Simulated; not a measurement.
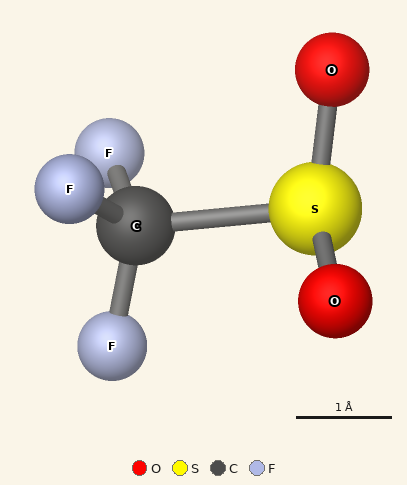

*The structure as given in the input (ball-and-stick view, seen at a tilt).*

Bond lengths as drawn: C–F 1.32 Å, C–S 1.94 Å and O–S 1.48 Å.

Run report: CF₃O₂S, single-point calculation

The run: single-point calculation of CF₃O₂S, multiplicity 2. Method and program: wB97M-V/def2-SVP, UKS.

The geometry was optimised with r2SCAN/def2-SVP.

### What the program printed
```
Functional definition: wB97M-V
  name "wB97M-V"
  parameter omega = 0.3/bohr
  parameter cx = 0.15
  parameter cx01 = 1.007
  parameter cx10 = 0.259
  parameter css00 = 0.443
  parameter css04 = -1.437
  parameter css10 = -4.535
  parameter css20 = -3.390
  parameter css43 = 4.278
  parameter cos00 = 1.000
  parameter cos10 = 1.358
  parameter cos20 = 2.924
  parameter cos21 = -8.812
  parameter cos60 = -1.390
  parameter cos61 = 9.142
  parameter b = 6.0
  parameter c = 0.01
  gx(w, u) = 1 - cx + cx01*u + cx10*w
  gss(w, u) = css00 + css04*u^4 + css10*w + css20*w^2 + css43*w^4*u^3
  gos(w, u) = cos00 + cos10*w + (cos20 + cos21*u)*w^2 + (cos60 + cos61*u)*w^6
  exchange = spin_sum(e_x_unif_sr(omega)*gx(b97_w, b97_u_x)) + cx*exact_x_sr(omega) + exact_x_lr(omega)
  correlation = spin_sum(e_c_pw_mod_same_spin*gss(b97_w, b97_u_same))
      + integral(e_c_pw_mod_opposite_spin*gos(b97_w_opposite, b97_u_opposite)) + vv10(b, c)
952 factors; integrals over basis functions are off by at most 1.1e-3 eV
191 factors; integrals over basis functions are off by at most 4.4e-6 eV
mean field evaluation 1: about -24085.4231 eV, gradient 5.4e1 eV
mean field evaluation 2: about -24075.0463 eV, gradient 7.9e1 eV
mean field evaluation 4: about -24096.0346 eV, gradient 2.3e0 eV
mean field evaluation 8: about -24096.1926 eV, gradient 2.4e-1 eV
mean field evaluation 16: about -24096.1942 eV, gradient 4.3e-3 eV
mean field -24096.19416684 eV, -885.5188026444 hartree, gradient 7.8e-5 eV, S^2 0.756892; 0 other end points of the search recorded, 0 dependent functions left out
reference -24096.19418503 eV, -885.5188033129 hartree; 33, 32 occupied and 69, 70 virtual orbitals, 952 factors
Total energy: -24096.19418503 eV, -885.5188033129 hartree
```

This output came from the following input.

### Input
```yaml
crystal:
  periodic: [false, false, false]
  atoms:
    - {symbol: O, position_ang: [1.488831, -0.563162, 1.033091]}
    - {symbol: S, position_ang: [0.256969, -0.823583, 0.250165]}
    - {symbol: O, position_ang: [0.174321, -1.867160, -0.799780]}
    - {symbol: C, position_ang: [-0.005508, 0.827830, -0.735725]}
    - {symbol: F, position_ang: [-0.051842, 1.825102, 0.127771]}
    - {symbol: F, position_ang: [1.004016, 0.990553, -1.569371]}
    - {symbol: F, position_ang: [-1.140888, 0.738381, -1.402861]}
basis:
  gaussian:
    orbitals: def2-SVP
hamiltonian:
  xc: {name: wB97M-V}
magnetization:
  spin_polarized: true
  initial_magnetization: 1
total_charge: 0
```

Command:
```bash
dft run in.yaml --threads 8 --pin off --max-ram 17400MiB --events-out events.jsonl --progress --plain --runs-dir runs
```

### Key numbers

| quantity | value |
| --- | --- |
| outcome | converged |
| total energy | −885.518803 hartree |
| basis functions | 102 |
| ⟨S²⟩ | 0.757 |
| SCF solution under orbital rotations | stable |
| hardware | 8 threads of Arm Neoverse V2, 24 GiB of memory available, shared host |
| wall time | 5.1 s (CPU time 36 s) |
| peak memory | 0.51 GiB |
